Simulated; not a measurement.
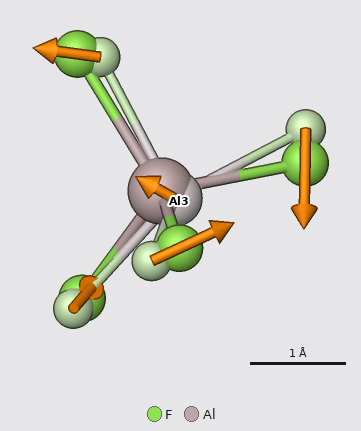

This is a relaxation of AlF4 (charge −1). The starting structure is drawn faded, the final one solid; orange arrows show the displacements, 3 times their true length. The two geometries are superimposed by the best rigid fit.

Style: ball-and-stick. Shown from a free direction.

The run prepares the start of a later molecular dynamics calculation, from a guessed geometry.

These are results of RKS PBE/STO-3G, not measurements. Set-up: no spin polarisation; force threshold 0.02 eV/Å; at most 40 steps.

Question: Atoms of which element are displaced furthest, and by how much?

Answer: Fluorine: up to 0.38 Å, against 0.16 Å for aluminium.

Question: Describe the change and its energy.

Answer: An F atom moves most after the best rigid fit: 0.38 Å. By element the largest moves are F 0.38 Å, Al 0.16 Å. Among the contacts that change: Al–F 1.756 → 1.689 Å, Al–F 1.732 → 1.689 Å, Al–F 1.678 → 1.689 Å. Bond angles that change, for instance: F–Al–F 133.0° → 109.5°, F–Al–F 90.5° → 109.4°, F–Al–F 125.7° → 109.5°. The energy falls by 18.0 kcal/mol in 3 geometry steps. Largest force component: 1.2 eV/Å at the start, 0.016 eV/Å at the end.

Limits of the set-up: STO-3G is a minimal basis, so the numbers are rough.

Cost: the PBE/STO-3G relaxation behind this (5 atoms in its input) took 2.8 s of wall time on one thread of Arm Neoverse V2, with a peak memory of 0.08 GiB. Launch command: `dft run input.yaml --threads 1 --pin off --max-ram 2048MiB --backend cpu --events-out ev --progress --plain --runs-dir out`. The host was shared, so the time is rough. The program was a development build.
